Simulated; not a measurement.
## Atomic calculation for Lv

- system: a free Lv atom in the configuration [Rn] 5f14 6d9.5 7s2 7p4.5.
- method: scalar-relativistic Kohn-Sham, PBE, spin-unpolarised, spherical densities, point nucleus (the in-house radial solver)

**The input**
```
Z 116
configuration [Rn] 5f14 6d9.5 7s2 7p4.5
relativity scalar-relativistic
functional pbe,pbe
spin unpolarised
nucleus point
c 137.035999084
```

Energies in input and log are in hartree, lengths in bohr.

**Output**
```
1s      1   2.0000       -7888.16326118
2s      1   2.0000       -1637.99188335
2p      1   6.0000       -1179.79670530
3s      1   2.0000        -442.72697984
3p      1   6.0000        -321.51059763
3d      1  10.0000        -256.67066030
4s      1   2.0000        -129.14241273
4p      1   6.0000         -90.15499378
4d      1  10.0000         -65.53175751
4f      1  14.0000         -43.37521439
5s      1   2.0000         -35.07793711
5p      1   6.0000         -22.03216267
5d      1  10.0000         -12.93375729
5f      1  14.0000          -4.70066933
6s      1   2.0000          -7.22903151
6p      1   6.0000          -3.53937931
6d      1   9.5000          -1.02816475
7s      1   2.0000          -0.84897192
7p      1   4.5000          -0.20715417
Etot -51906.58401590095
Ekin 73394.26839609159
Encl -142679.3612482564
Eh 18113.293288851397
Exc -734.7844525875339
err 2.1231979298137556e-08
it 14
```

**Orbitals**

```
orbital  occupation  energy (eV)  ⟨r⟩ (bohr)  outer maximum (bohr)
     1s           2    −214647.9    0.008997               0.00463
     2s           2     −44572.0     0.03798                0.0315
     2p           6     −32103.9     0.03967                0.0303
     3s           2     −12047.2      0.1000                0.0922
     3p           6      −8748.7      0.1118                 0.103
     3d          10      −6984.4      0.1037                0.0857
     4s           2      −3514.1      0.2135                 0.205
     4p           6      −2453.2      0.2447                 0.235
     4d          10      −1783.2      0.2531                 0.238
     4f          14      −1180.3      0.2393                 0.200
     5s           2     −954.519      0.4188                 0.407
     5p           6     −599.526      0.4929                 0.475
     5d          10     −351.945      0.5531                 0.521
     6s           2     −196.712      0.8345                 0.794
     5f          14     −127.912      0.6400                 0.566
     6p           6      −96.311       1.048                 0.973
     6d         9.5      −27.978       1.395                  1.21
     7s           2      −23.102       1.917                  1.71
     7p         4.5       −5.637       2.970                  2.46
```

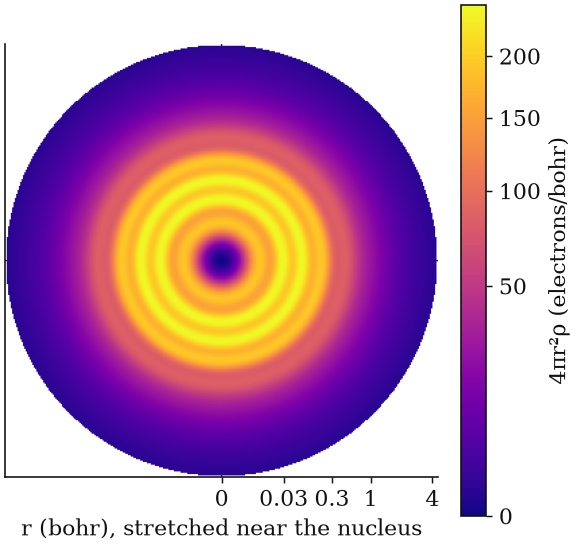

Figure 1. The radial density 4πr²ρ as a disc about the nucleus, with the radius drawn as r to the power 0.25. There are 5 maxima, at r = 0.00448, 0.0289, 0.0858, 0.200 and 0.460 bohr, parted by minima at 0.0112, 0.0518, 0.145 and 0.380 bohr, inside which lie 1.8, 10.4, 30.1 and 62.9 electrons. The outermost maximum rises little above the minimum before it. The configuration has 7 principal shells, so not every shell has a maximum of its own.

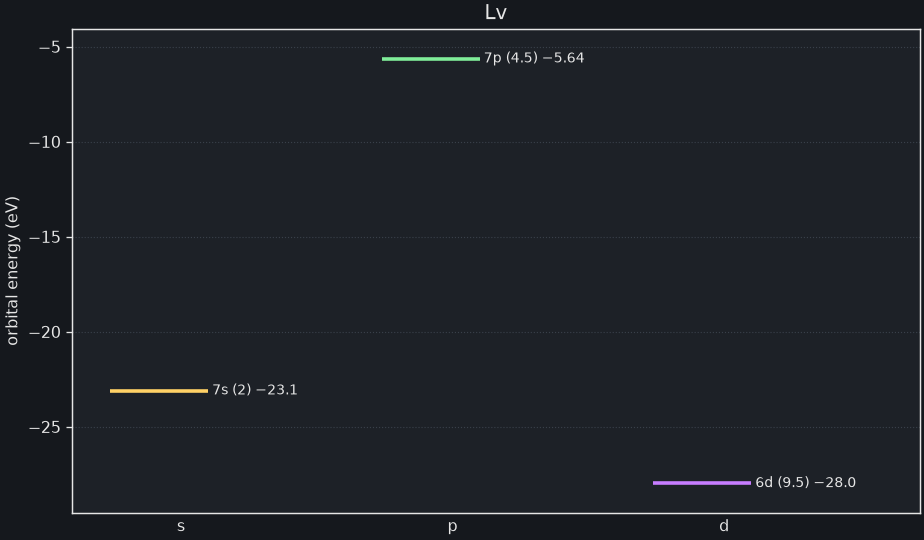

Figure 2. The outer levels are drawn (occupations in brackets). The highest occupied level is 7p at −5.64 eV. From the top down the occupied levels run 7p (−5.64 eV), 7s (−23.1 eV), 6d (−28.0 eV). The open 6d shell lies under a filled one.

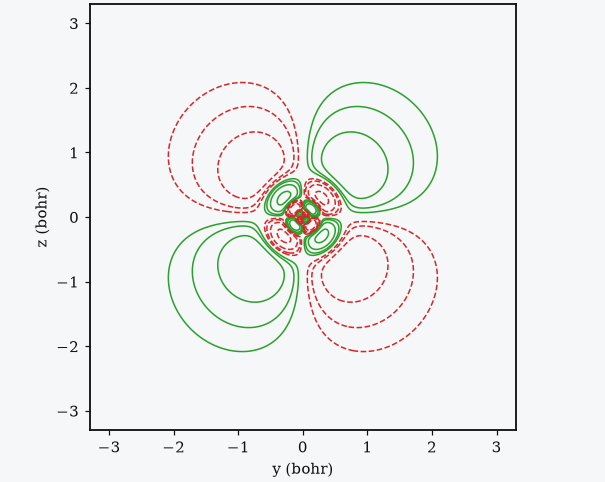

Figure 3. The 6d(yz) orbital. In the yz plane through the nucleus, contours of ψ are drawn, solid for positive and dashed for negative values, each about twice the one before. The radial function comes from the spherical calculation and is multiplied by a real spherical harmonic; the overall sign is chosen so that the largest lobe of P(r) is positive; at the scalar-relativistic level it is the large component. It has the nodal planes xy and xz and 3 radial nodes, at r = 0.113, 0.285 and 0.657 bohr. The outermost maximum of P² lies at 1.21 bohr, ⟨r⟩ = 1.39 bohr, 90 % of the charge lies within 2.04 bohr, and the eigenvalue is −28.0 eV, with 9.5 electrons in the shell.

**Key numbers**

- outcome: converged
- total energy: −51906.5840 hartree
- kinetic energy: 73394.2684 hartree
- electron–nucleus energy: −142679.3612 hartree
- Hartree energy: 18113.2933 hartree
- exchange–correlation energy: −734.784453 hartree
- radius at density 0.001 e/bohr³: 4.91 bohr
- SCF iterations: 14
- hardware: 1 CPU thread, shared host

Time and hardware: the run behind this took 0.29 s (wall time) on one thread (processor not recorded).
